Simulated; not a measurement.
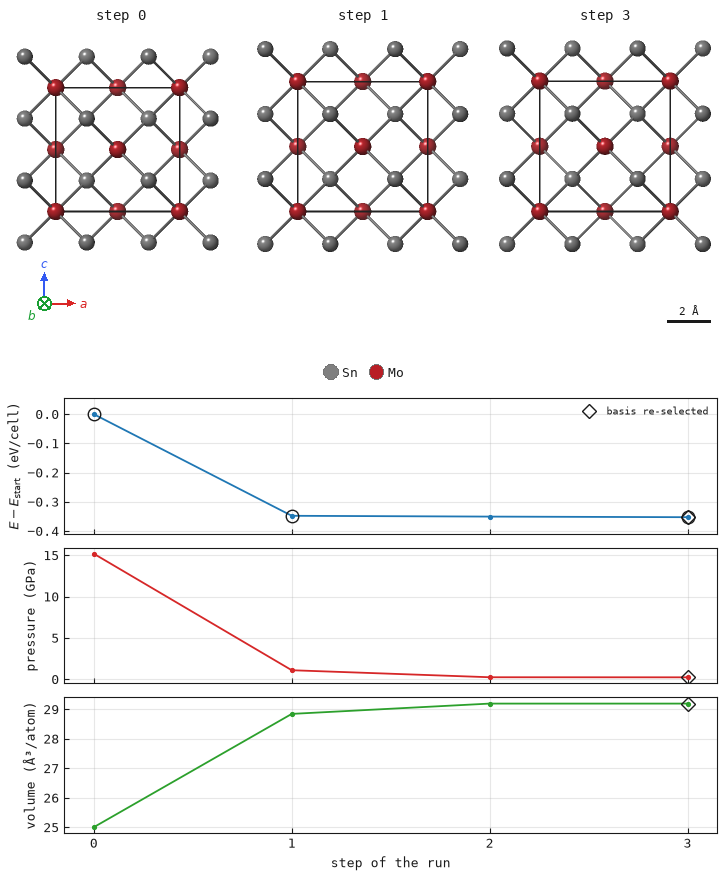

Frames of a relaxation of solid SnMo (a generated structure, set up in F-43m) (coarse preliminary run), marked on the history of the run. Style: ball-and-stick. Shown: the conventional cell (4 times the calculation's cell), along the b axis. Lengths and directions refer to the drawn axes.

Theory: DFT PBE, scalar-relativistic, plane waves, PAW. Set-up: plane-wave cutoff 420 eV; k-point mesh 6 × 6 × 6; occupations gaussian; smearing width 0.1 eV; no spin polarisation; cell and atoms relaxed; force threshold 0.04 eV/Å; at most 70 steps.

**What happens along the run?**

Over 2 accepted moves (3 points after the start) the energy falls by 0.352 eV per cell of the calculation. All forces vanish by symmetry, so only the cell relaxes. The pressure goes from 15.19 to 0.24 GPa. At 1 point the geometry stayed and the basis and grid were re-selected for the new cell (energy shift of 2.1 meV per cell of the calculation at most each time). The atoms keep their places relative to the cell (all moves are under 0.005 Å). Cell: a = b = c 5.849 → 6.158 Å (+5.3 %). Volume +16.7 %. Some distances before and after: Mo–Sn 2.533 → 2.667 Å. The space group stays F-43m (No. 216). Cost: 7.3 s on 1 thread of Arm Neoverse V1, on a shared host, peak memory 0.32 GiB. Energy changes below include the shifts from bases selected anew. From step 0 to 1: volume +15.3 %, energy −0.348 eV per cell of the calculation. From step 1 to 3: volume +1.2 %, energy −4.8 meV per cell of the calculation.
